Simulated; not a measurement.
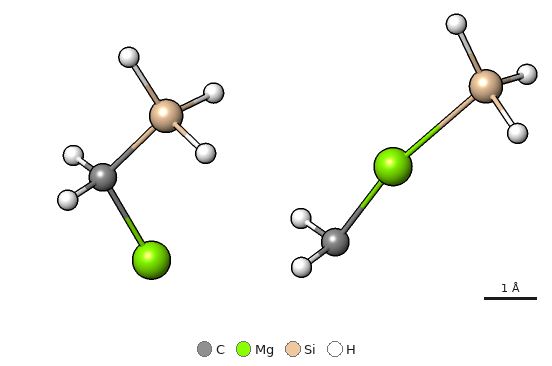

Two geometries of CH5MgSi (charge +1), drawn at one scale. One is the start of a relaxation, the other its converged end. Style: ball-and-stick. Shown from a free direction.

Method: RKS PBE0-D4/def2-TZVP. (force threshold 0.005 eV/Å; at most 200 steps)

> Which of the two is the end point?

The left one is the relaxed one. The largest move after the best rigid fit is that of the Mg atom, 2.18 Å. Largest moves by element: Mg 2.18 Å, H 1.75 Å, C 1.73 Å, Si 1.11 Å. Near-neighbour distances that change, for instance: C–Si 4.677 → 1.887 Å, Mg–Si 2.612 → 3.262 Å, C–Mg 2.088 → 2.061 Å, H–Si 1.472 → 1.482 Å. New bonds form: C–Si (4.68 → 1.89 Å). Bond angles that change, for instance: Mg–C–H 109.8° → 103.9°, H–Si–H 114.6° → 109.0°, H–C–H 105.8° → 109.1°. After 38 accepted moves (41 points after the start) the energy has fallen by 81.9 kcal/mol. The largest force component goes from 1.2 to 0.0029 eV/Å. The line search rejected the trial steps at points 5, 14, 23 of the run. Cost: 96 s on 2 threads of Arm Neoverse V2, on a shared host.
